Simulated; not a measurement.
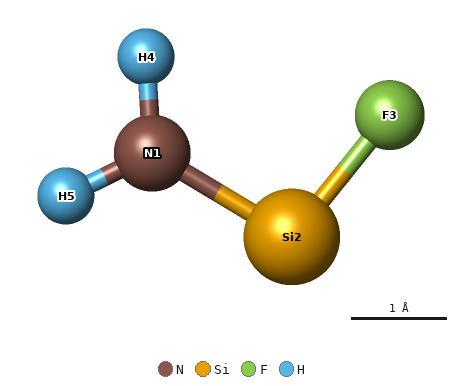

The starting structure (ball-and-stick view, seen on its broad side; atoms are numbered from 1 in the order of the input).

# Molecular dynamics of SiNH₂F (part 1 of 5)

The run: molecular dynamics of SiNH₂F. Method and program: UKS PBE0/def2-SVP.

It belongs to a series of runs on one base structure; here: dynamics from the start. Figures and captions count atoms from 1; the log counts them from 0 in places.

Input
```yaml
crystal:
  periodic: [false, false, false]
  atoms:
    - { symbol: "N", position_ang: [-0.424431, 0.236911, -0.335299] }
    - { symbol: Si, position_ang: [0.120655, -1.141025, 0.525949] }
    - { symbol: F, position_ang: [1.575686, -0.540373, 1.008961] }
    - { symbol: H, position_ang: [0.102085, 1.101456, -0.437152] }
    - { symbol: H, position_ang: [-1.324095, 0.269331, -0.803859] }
magnetization:
  spin_polarized: true
basis:
  gaussian: { orbitals: def2-SVP }
hamiltonian:
  xc: pbe0
md:
  timestep: 0.5
  n_steps: 150
  ensemble: nvt_nose_hoover
  temperature: 1500.0
  initial_velocities: maxwell_boltzmann
  seed: 275366
  nose_hoover: { tau: 20.0, chain_length: 3 }
```

Command:
```bash
dft run input.yaml --threads 1 --pin off --max-ram 2048MiB --backend cpu --events-out ev --progress --plain --runs-dir out
```

Output
```
Engine: dft, x86_64-unknown-linux-gnu
Functional definition: PBE0
  parameter a = 0.25
  parameter kappa = 0.804
  parameter beta = 0.06672455060314922
  exchange = (1 - a)*pbe_x(kappa = kappa, mu = beta*pi^2/3) + a*exact_x
  correlation = pbe_c(beta = beta)
580 factors; integrals over basis functions are off by at most 3.4e-4 eV
mean field evaluation 1: about -12099.0217 eV, gradient 4.0e1 eV
mean field evaluation 2: about -12085.8956 eV, gradient 6.4e1 eV
mean field evaluation 4: about -12104.9884 eV, gradient 4.6e0 eV
mean field evaluation 8: about -12105.0620 eV, gradient 1.3e-2 eV
mean field -12105.06200025 eV, -444.8528234036 hartree, gradient 2.1e-5 eV, S^2 0.000000; 0 other end points of the search recorded, 0 dependent functions left out
the calculation of the forces begins
reference -12105.06202135 eV, -444.8528241788 hartree; 16, 16 occupied and 40, 40 virtual orbitals, 580 factors
md step     0: t =     0.00 fs  T =  1500.0 K  F+E_penalty+E_count = -12105.06200025 eV  E_kin = 0.581670 eV  conserved = -12104.48033026 eV  (28 SCF iters)
these checks for a lower state are left out or cut short: starts, cluster_reference, orbital_swaps, neighbouring_geometries, increment
580 factors; integrals over basis functions are off by at most 3.7e-4 eV
mean field evaluation 16: about -12105.0477 eV, gradient 6.3e-3 eV
mean field -12105.05526817 eV, -444.8525760042 hartree, gradient 7.0e-5 eV, S^2 0.000000; 0 other end points of the search recorded, 0 dependent functions left out
the calculation of the forces begins
reference -12105.05528930 eV, -444.8525767808 hartree; 16, 16 occupied and 40, 40 virtual orbitals, 580 factors
md step     1: t =     0.50 fs  T =  1483.1 K  F+E_penalty+E_count = -12105.05526817 eV  E_kin = 0.575110 eV  conserved = -12104.48015938 eV  (28 SCF iters)
[... from here on the SCF iterations and repeated set-up lines of each step are left out, up to the last step ...]
md step     2: t =     1.00 fs  T =  1436.2 K  F+E_penalty+E_count = -12105.03678392 eV  E_kin = 0.556912 eV  conserved = -12104.47988317 eV  (28 SCF iters)
md step     3: t =     1.50 fs  T =  1369.7 K  F+E_penalty+E_count = -12105.01070776 eV  E_kin = 0.531145 eV  conserved = -12104.47961472 eV  (28 SCF iters)
md step     4: t =     2.00 fs  T =  1294.6 K  F+E_penalty+E_count = -12104.98127786 eV  E_kin = 0.502001 eV  conserved = -12104.47942301 eV  (28 SCF iters)
md step     5: t =     2.50 fs  T =  1218.9 K  F+E_penalty+E_count = -12104.95167314 eV  E_kin = 0.472666 eV  conserved = -12104.47932585 eV  (28 SCF iters)
md step     6: t =     3.00 fs  T =  1147.3 K  F+E_penalty+E_count = -12104.92363770 eV  E_kin = 0.444917 eV  conserved = -12104.47930983 eV  (30 SCF iters)
md step     7: t =     3.50 fs  T =  1081.1 K  F+E_penalty+E_count = -12104.89761770 eV  E_kin = 0.419240 eV  conserved = -12104.47934962 eV  (30 SCF iters)
md step     8: t =     4.00 fs  T =  1019.1 K  F+E_penalty+E_count = -12104.87314012 eV  E_kin = 0.395204 eV  conserved = -12104.47941195 eV  (29 SCF iters)
md step     9: t =     4.50 fs  T =   959.3 K  F+E_penalty+E_count = -12104.84935674 eV  E_kin = 0.372013 eV  conserved = -12104.47945070 eV  (29 SCF iters)
md step    10: t =     5.00 fs  T =   900.6 K  F+E_penalty+E_count = -12104.82578488 eV  E_kin = 0.349239 eV  conserved = -12104.47941236 eV  (29 SCF iters)
md step    11: t =     5.50 fs  T =   844.8 K  F+E_penalty+E_count = -12104.80311732 eV  E_kin = 0.327604 eV  conserved = -12104.47926664 eV  (29 SCF iters)
md step    12: t =     6.00 fs  T =   797.7 K  F+E_penalty+E_count = -12104.78362448 eV  E_kin = 0.309340 eV  conserved = -12104.47905167 eV  (29 SCF iters)
md step    13: t =     6.50 fs  T =   767.3 K  F+E_penalty+E_count = -12104.77051028 eV  E_kin = 0.297541 eV  conserved = -12104.47888830 eV  (30 SCF iters)
md step    14: t =     7.00 fs  T =   759.2 K  F+E_penalty+E_count = -12104.76608504 eV  E_kin = 0.294402 eV  conserved = -12104.47891675 eV  (29 SCF iters)
md step    15: t =     7.50 fs  T =   771.8 K  F+E_penalty+E_count = -12104.76973163 eV  E_kin = 0.299300 eV  conserved = -12104.47918048 eV  (29 SCF iters)
md step    16: t =     8.00 fs  T =   794.9 K  F+E_penalty+E_count = -12104.77732836 eV  E_kin = 0.308261 eV  conserved = -12104.47956608 eV  (29 SCF iters)
md step    17: t =     8.50 fs  T =   813.8 K  F+E_penalty+E_count = -12104.78295298 eV  E_kin = 0.315577 eV  conserved = -12104.47987398 eV  (30 SCF iters)
md step    18: t =     9.00 fs  T =   816.5 K  F+E_penalty+E_count = -12104.78184161 eV  E_kin = 0.316610 eV  conserved = -12104.47995959 eV  (29 SCF iters)
md step    19: t =     9.50 fs  T =   799.1 K  F+E_penalty+E_count = -12104.77256924 eV  E_kin = 0.309894 eV  conserved = -12104.47981831 eV  (29 SCF iters)
md step    20: t =    10.00 fs  T =   766.7 K  F+E_penalty+E_count = -12104.75718055 eV  E_kin = 0.297311 eV  conserved = -12104.47956084 eV  (30 SCF iters)
md step    21: t =    10.50 fs  T =   728.7 K  F+E_penalty+E_count = -12104.73957529 eV  E_kin = 0.282585 eV  conserved = -12104.47932409 eV  (29 SCF iters)
md step    22: t =    11.00 fs  T =   694.5 K  F+E_penalty+E_count = -12104.72343133 eV  E_kin = 0.269298 eV  conserved = -12104.47919402 eV  (30 SCF iters)
md step    23: t =    11.50 fs  T =   669.3 K  F+E_penalty+E_count = -12104.71082739 eV  E_kin = 0.259532 eV  conserved = -12104.47918467 eV  (29 SCF iters)
md step    24: t =    12.00 fs  T =   653.8 K  F+E_penalty+E_count = -12104.70193773 eV  E_kin = 0.253527 eV  conserved = -12104.47926354 eV  (29 SCF iters)
md step    25: t =    12.50 fs  T =   644.9 K  F+E_penalty+E_count = -12104.69547050 eV  E_kin = 0.250067 eV  conserved = -12104.47938699 eV  (29 SCF iters)
md step    26: t =    13.00 fs  T =   637.3 K  F+E_penalty+E_count = -12104.68934883 eV  E_kin = 0.247136 eV  conserved = -12104.47951434 eV  (29 SCF iters)
md step    27: t =    13.50 fs  T =   625.6 K  F+E_penalty+E_count = -12104.68140544 eV  E_kin = 0.242604 eV  conserved = -12104.47960071 eV  (29 SCF iters)
md step    28: t =    14.00 fs  T =   606.0 K  F+E_penalty+E_count = -12104.67015267 eV  E_kin = 0.235004 eV  conserved = -12104.47959096 eV  (28 SCF iters)
md step    29: t =    14.50 fs  T =   578.7 K  F+E_penalty+E_count = -12104.65567007 eV  E_kin = 0.224408 eV  conserved = -12104.47943942 eV  (28 SCF iters)
md step    30: t =    15.00 fs  T =   549.5 K  F+E_penalty+E_count = -12104.64027880 eV  E_kin = 0.213083 eV  conserved = -12104.47915884 eV  (28 SCF iters)
md step    31: t =    15.50 fs  T =   529.2 K  F+E_penalty+E_count = -12104.62827598 eV  E_kin = 0.205228 eV  conserved = -12104.47886079 eV  (26 SCF iters)
md step    32: t =    16.00 fs  T =   529.4 K  F+E_penalty+E_count = -12104.62418666 eV  E_kin = 0.205291 eV  conserved = -12104.47872061 eV  (26 SCF iters)
md step    33: t =    16.50 fs  T =   555.6 K  F+E_penalty+E_count = -12104.63011285 eV  E_kin = 0.215441 eV  conserved = -12104.47885099 eV  (27 SCF iters)
md step    34: t =    17.00 fs  T =   603.3 K  F+E_penalty+E_count = -12104.64404077 eV  E_kin = 0.233945 eV  conserved = -12104.47918598 eV  (27 SCF iters)
md step    35: t =    17.50 fs  T =   660.1 K  F+E_penalty+E_count = -12104.66076367 eV  E_kin = 0.255969 eV  conserved = -12104.47951392 eV  (28 SCF iters)
md step    36: t =    18.00 fs  T =   712.9 K  F+E_penalty+E_count = -12104.67496615 eV  E_kin = 0.276446 eV  conserved = -12104.47964832 eV  (29 SCF iters)
md step    37: t =    18.50 fs  T =   754.9 K  F+E_penalty+E_count = -12104.68403937 eV  E_kin = 0.292750 eV  conserved = -12104.47957001 eV  (30 SCF iters)
md step    38: t =    19.00 fs  T =   787.1 K  F+E_penalty+E_count = -12104.68853160 eV  E_kin = 0.305223 eV  conserved = -12104.47941084 eV  (29 SCF iters)
md step    39: t =    19.50 fs  T =   813.8 K  F+E_penalty+E_count = -12104.69035475 eV  E_kin = 0.315570 eV  conserved = -12104.47931702 eV  (30 SCF iters)
md step    40: t =    20.00 fs  T =   837.7 K  F+E_penalty+E_count = -12104.69064173 eV  E_kin = 0.324845 eV  conserved = -12104.47933492 eV  (34 SCF iters)
md step    41: t =    20.50 fs  T =   857.8 K  F+E_penalty+E_count = -12104.68894599 eV  E_kin = 0.332631 eV  conserved = -12104.47940898 eV  (29 SCF iters)
md step    42: t =    21.00 fs  T =   870.6 K  F+E_penalty+E_count = -12104.68391847 eV  E_kin = 0.337595 eV  conserved = -12104.47946148 eV  (30 SCF iters)
md step    43: t =    21.50 fs  T =   872.9 K  F+E_penalty+E_count = -12104.67439984 eV  E_kin = 0.338506 eV  conserved = -12104.47945880 eV  (30 SCF iters)
md step    44: t =    22.00 fs  T =   863.3 K  F+E_penalty+E_count = -12104.65995608 eV  E_kin = 0.334769 eV  conserved = -12104.47941678 eV  (29 SCF iters)
md step    45: t =    22.50 fs  T =   841.5 K  F+E_penalty+E_count = -12104.64071786 eV  E_kin = 0.326323 eV  conserved = -12104.47936360 eV  (29 SCF iters)
md step    46: t =    23.00 fs  T =   808.0 K  F+E_penalty+E_count = -12104.61702133 eV  E_kin = 0.313329 eV  conserved = -12104.47930216 eV  (31 SCF iters)
md step    47: t =    23.50 fs  T =   763.8 K  F+E_penalty+E_count = -12104.58939618 eV  E_kin = 0.296176 eV  conserved = -12104.47920032 eV  (29 SCF iters)
md step    48: t =    24.00 fs  T =   711.6 K  F+E_penalty+E_count = -12104.55905322 eV  E_kin = 0.275960 eV  conserved = -12104.47901713 eV  (29 SCF iters)
md step    49: t =    24.50 fs  T =   657.8 K  F+E_penalty+E_count = -12104.52848769 eV  E_kin = 0.255077 eV  conserved = -12104.47875193 eV  (29 SCF iters)
md step    50: t =    25.00 fs  T =   611.8 K  F+E_penalty+E_count = -12104.50147348 eV  E_kin = 0.237232 eV  conserved = -12104.47847817 eV  (30 SCF iters)
md step    51: t =    25.50 fs  T =   583.9 K  F+E_penalty+E_count = -12104.48196314 eV  E_kin = 0.226407 eV  conserved = -12104.47831352 eV  (29 SCF iters)
md step    52: t =    26.00 fs  T =   580.7 K  F+E_penalty+E_count = -12104.47233699 eV  E_kin = 0.225192 eV  conserved = -12104.47832598 eV  (29 SCF iters)
md step    53: t =    26.50 fs  T =   602.8 K  F+E_penalty+E_count = -12104.47235450 eV  E_kin = 0.233736 eV  conserved = -12104.47846067 eV  (30 SCF iters)
md step    54: t =    27.00 fs  T =   645.6 K  F+E_penalty+E_count = -12104.47987497 eV  E_kin = 0.250349 eV  conserved = -12104.47858002 eV  (30 SCF iters)
md step    55: t =    27.50 fs  T =   704.7 K  F+E_penalty+E_count = -12104.49281145 eV  E_kin = 0.273278 eV  conserved = -12104.47859541 eV  (30 SCF iters)
md step    56: t =    28.00 fs  T =   778.7 K  F+E_penalty+E_count = -12104.51046702 eV  E_kin = 0.301969 eV  conserved = -12104.47855437 eV  (29 SCF iters)
md step    57: t =    28.50 fs  T =   868.0 K  F+E_penalty+E_count = -12104.53297312 eV  E_kin = 0.336587 eV  conserved = -12104.47858601 eV  (31 SCF iters)
md step    58: t =    29.00 fs  T =   970.6 K  F+E_penalty+E_count = -12104.55951949 eV  E_kin = 0.376383 eV  conserved = -12104.47876312 eV  (29 SCF iters)
md step    59: t =    29.50 fs  T =  1079.6 K  F+E_penalty+E_count = -12104.58728755 eV  E_kin = 0.418629 eV  conserved = -12104.47902983 eV  (30 SCF iters)
md step    60: t =    30.00 fs  T =  1184.2 K  F+E_penalty+E_count = -12104.61216403 eV  E_kin = 0.459224 eV  conserved = -12104.47926078 eV  (30 SCF iters)
md step    61: t =    30.50 fs  T =  1274.7 K  F+E_penalty+E_count = -12104.63049000 eV  E_kin = 0.494322 eV  conserved = -12104.47937043 eV  (29 SCF iters)
md step    62: t =    31.00 fs  T =  1345.1 K  F+E_penalty+E_count = -12104.64032402 eV  E_kin = 0.521603 eV  conserved = -12104.47936122 eV  (29 SCF iters)
md step    63: t =    31.50 fs  T =  1393.6 K  F+E_penalty+E_count = -12104.64147263 eV  E_kin = 0.540415 eV  conserved = -12104.47928986 eV  (29 SCF iters)
md step    64: t =    32.00 fs  T =  1421.2 K  F+E_penalty+E_count = -12104.63471139 eV  E_kin = 0.551122 eV  conserved = -12104.47920260 eV  (30 SCF iters)
md step    65: t =    32.50 fs  T =  1430.0 K  F+E_penalty+E_count = -12104.62112077 eV  E_kin = 0.554508 eV  conserved = -12104.47909384 eV  (28 SCF iters)
md step    66: t =    33.00 fs  T =  1423.1 K  F+E_penalty+E_count = -12104.60216245 eV  E_kin = 0.551859 eV  conserved = -12104.47891278 eV  (29 SCF iters)
md step    67: t =    33.50 fs  T =  1407.1 K  F+E_penalty+E_count = -12104.58038979 eV  E_kin = 0.545630 eV  conserved = -12104.47862326 eV  (30 SCF iters)
md step    68: t =    34.00 fs  T =  1392.1 K  F+E_penalty+E_count = -12104.55989174 eV  E_kin = 0.539834 eV  conserved = -12104.47828601 eV  (29 SCF iters)
md step    69: t =    34.50 fs  T =  1389.9 K  F+E_penalty+E_count = -12104.54527154 eV  E_kin = 0.538989 eV  conserved = -12104.47808377 eV  (29 SCF iters)
md step    70: t =    35.00 fs  T =  1406.5 K  F+E_penalty+E_count = -12104.53886630 eV  E_kin = 0.545413 eV  conserved = -12104.47820776 eV  (30 SCF iters)
md step    71: t =    35.50 fs  T =  1435.2 K  F+E_penalty+E_count = -12104.53794886 eV  E_kin = 0.556532 eV  conserved = -12104.47864872 eV  (29 SCF iters)
md step    72: t =    36.00 fs  T =  1457.3 K  F+E_penalty+E_count = -12104.53496204 eV  E_kin = 0.565113 eV  conserved = -12104.47909741 eV  (29 SCF iters)
md step    73: t =    36.50 fs  T =  1453.8 K  F+E_penalty+E_count = -12104.52218411 eV  E_kin = 0.563738 eV  conserved = -12104.47912206 eV  (29 SCF iters)
md step    74: t =    37.00 fs  T =  1420.9 K  F+E_penalty+E_count = -12104.49820322 eV  E_kin = 0.551009 eV  conserved = -12104.47853164 eV  (29 SCF iters)
md step    75: t =    37.50 fs  T =  1378.1 K  F+E_penalty+E_count = -12104.47085605 eV  E_kin = 0.534392 eV  conserved = -12104.47761950 eV  (29 SCF iters)
md step    76: t =    38.00 fs  T =  1357.2 K  F+E_penalty+E_count = -12104.45306327 eV  E_kin = 0.526310 eV  conserved = -12104.47699961 eV  (30 SCF iters)
md step    77: t =    38.50 fs  T =  1381.5 K  F+E_penalty+E_count = -12104.45394064 eV  E_kin = 0.535734 eV  conserved = -12104.47708849 eV  (30 SCF iters)
md step    78: t =    39.00 fs  T =  1449.7 K  F+E_penalty+E_count = -12104.47254975 eV  E_kin = 0.562147 eV  conserved = -12104.47775105 eV  (28 SCF iters)
md step    79: t =    39.50 fs  T =  1538.8 K  F+E_penalty+E_count = -12104.49941423 eV  E_kin = 0.596715 eV  conserved = -12104.47850079 eV  (28 SCF iters)
md step    80: t =    40.00 fs  T =  1621.0 K  F+E_penalty+E_count = -12104.52331140 eV  E_kin = 0.628582 eV  conserved = -12104.47895570 eV  (28 SCF iters)
md step    81: t =    40.50 fs  T =  1677.4 K  F+E_penalty+E_count = -12104.53701339 eV  E_kin = 0.650454 eV  conserved = -12104.47904065 eV  (28 SCF iters)
md step    82: t =    41.00 fs  T =  1702.7 K  F+E_penalty+E_count = -12104.53876712 eV  E_kin = 0.660287 eV  conserved = -12104.47887946 eV  (28 SCF iters)
md step    83: t =    41.50 fs  T =  1701.8 K  F+E_penalty+E_count = -12104.53070629 eV  E_kin = 0.659939 eV  conserved = -12104.47862186 eV  (35 SCF iters)
md step    84: t =    42.00 fs  T =  1684.1 K  F+E_penalty+E_count = -12104.51662487 eV  E_kin = 0.653049 eV  conserved = -12104.47836548 eV  (29 SCF iters)
md step    85: t =    42.50 fs  T =  1659.2 K  F+E_penalty+E_count = -12104.50036717 eV  E_kin = 0.643403 eV  conserved = -12104.47817019 eV  (29 SCF iters)
md step    86: t =    43.00 fs  T =  1634.4 K  F+E_penalty+E_count = -12104.48475874 eV  E_kin = 0.633806 eV  conserved = -12104.47809757 eV  (29 SCF iters)
md step    87: t =    43.50 fs  T =  1611.8 K  F+E_penalty+E_count = -12104.47058703 eV  E_kin = 0.625035 eV  conserved = -12104.47821516 eV  (30 SCF iters)
md step    88: t =    44.00 fs  T =  1585.6 K  F+E_penalty+E_count = -12104.45559979 eV  E_kin = 0.614855 eV  conserved = -12104.47854957 eV  (30 SCF iters)
md step    89: t =    44.50 fs  T =  1541.5 K  F+E_penalty+E_count = -12104.43421124 eV  E_kin = 0.597771 eV  conserved = -12104.47902049 eV  (29 SCF iters)
md step    90: t =    45.00 fs  T =  1460.6 K  F+E_penalty+E_count = -12104.39885551 eV  E_kin = 0.566403 eV  conserved = -12104.47941624 eV  (30 SCF iters)
md step    91: t =    45.50 fs  T =  1327.4 K  F+E_penalty+E_count = -12104.34330284 eV  E_kin = 0.514749 eV  conserved = -12104.47945202 eV  (30 SCF iters)
md step    92: t =    46.00 fs  T =  1140.9 K  F+E_penalty+E_count = -12104.26700354 eV  E_kin = 0.442413 eV  conserved = -12104.47891516 eV  (30 SCF iters)
md step    93: t =    46.50 fs  T =   922.1 K  F+E_penalty+E_count = -12104.17820967 eV  E_kin = 0.357559 eV  conserved = -12104.47785548 eV  (32 SCF iters)
md step    94: t =    47.00 fs  T =   711.6 K  F+E_penalty+E_count = -12104.09306030 eV  E_kin = 0.275938 eV  conserved = -12104.47668001 eV  (32 SCF iters)
md step    95: t =    47.50 fs  T =   554.3 K  F+E_penalty+E_count = -12104.02940905 eV  E_kin = 0.214928 eV  conserved = -12104.47596096 eV  (32 SCF iters)
md step    96: t =    48.00 fs  T =   478.3 K  F+E_penalty+E_count = -12103.99833714 eV  E_kin = 0.185484 eV  conserved = -12104.47600828 eV  (31 SCF iters)
md step    97: t =    48.50 fs  T =   483.9 K  F+E_penalty+E_count = -12103.99946078 eV  E_kin = 0.187659 eV  conserved = -12104.47663022 eV  (32 SCF iters)
md step    98: t =    49.00 fs  T =   548.9 K  F+E_penalty+E_count = -12104.02347162 eV  E_kin = 0.212858 eV  conserved = -12104.47735683 eV  (32 SCF iters)
md step    99: t =    49.50 fs  T =   645.2 K  F+E_penalty+E_count = -12104.05895008 eV  E_kin = 0.250199 eV  conserved = -12104.47783270 eV  (33 SCF iters)
md step   100: t =    50.00 fs  T =   752.6 K  F+E_penalty+E_count = -12104.09788725 eV  E_kin = 0.291856 eV  conserved = -12104.47797294 eV  (32 SCF iters)
md step   101: t =    50.50 fs  T =   863.5 K  F+E_penalty+E_count = -12104.13736143 eV  E_kin = 0.334859 eV  conserved = -12104.47786710 eV  (32 SCF iters)
md step   102: t =    51.00 fs  T =   980.4 K  F+E_penalty+E_count = -12104.17843894 eV  E_kin = 0.380165 eV  conserved = -12104.47764540 eV  (32 SCF iters)
md step   103: t =    51.50 fs  T =  1110.8 K  F+E_penalty+E_count = -12104.22419176 eV  E_kin = 0.430757 eV  conserved = -12104.47742870 eV  (32 SCF iters)
md step   104: t =    52.00 fs  T =  1262.7 K  F+E_penalty+E_count = -12104.27770034 eV  E_kin = 0.489646 eV  conserved = -12104.47733696 eV  (33 SCF iters)
md step   105: t =    52.50 fs  T =  1438.7 K  F+E_penalty+E_count = -12104.34007743 eV  E_kin = 0.557883 eV  conserved = -12104.47748483 eV  (30 SCF iters)
```

Cost: the PBE0/def2-SVP dynamics run behind this (5 atoms in its input) took 10 min of wall time on one thread of Intel Xeon at 2.5 GHz (Skylake/Cascade Lake), with a peak memory of 0.13 GiB. The host was shared, so the time is rough. The program was a development build.
